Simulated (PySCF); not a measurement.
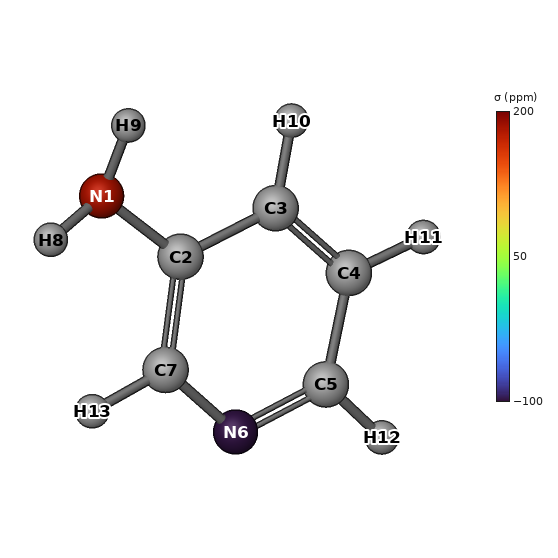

Atoms are coloured by their isotropic NMR shieldings (N only, the others grey). Computed geometry: PBE0-D3(BJ)/def2-TZVP optimisation. No frequency run is at hand to confirm it as a minimum. Level of theory: GIAO WP04/pcSseg-2 NMR shielding, non-relativistic, IEF-PCM chloroform (PySCF 2.14.0).

List the isotropic NMR shieldings of the N atoms.

```tsv
atom	σ (ppm)
N1	182.6
N6	−98.6
```

Timing: the WP04/pcSseg-2 NMR shielding run behind this (13 atoms in its input) took 55 s of wall time on one thread of Intel Xeon Platinum 8375C, with a peak memory of 1.4 GiB. The host was shared, so the time is rough.
